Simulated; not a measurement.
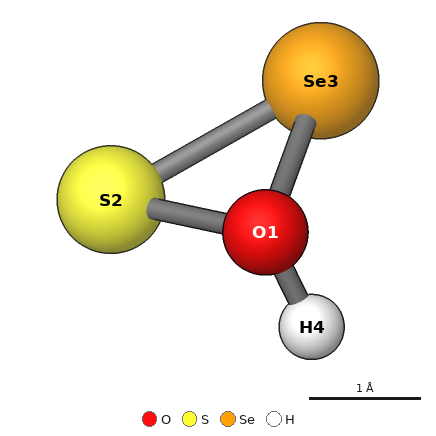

The atoms are numbered. State: charge +1, singlet. The computed structure is the end point of a PBE0-D4/def2-TZVP optimisation. No frequency run is at hand to confirm it as a minimum.

Give these bond angles: S2–O1–Se3, S2–O1–H4, Se3–O1–H4, O1–S2–Se3, O1–Se3–S2.

```tsv
angle	degrees
S2–O1–Se3	72.7
S2–O1–H4	109.7
Se3–O1–H4	110.1
O1–S2–Se3	57.2
O1–Se3–S2	50.1
```

Run time: the PBE0-D4/def2-TZVP relaxation behind this (4 atoms in its input) needed 19 s (wall time) on 2 threads of Arm Neoverse V1. The host was shared with other jobs. The program was a development build.
